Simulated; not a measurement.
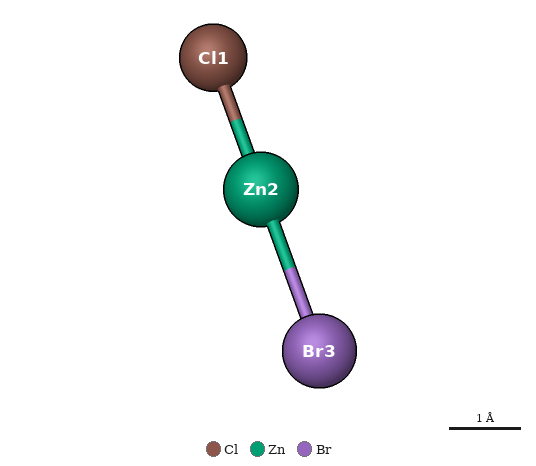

Figure made from data computed with an electronic-structure code.

Geometry: relaxed with PBE0-D4/def2-TZVP with one coordinate held away from its value at the minimum.

Give the bond lengths.

```tsv
bond	length (Å)
Cl1–Zn2	2.087
Zn2–Br3	2.558
```

Time and hardware: the run behind this (3 atoms in its input) took 3.5 s (wall time) on 4 threads (processor not recorded). The program was a development build.
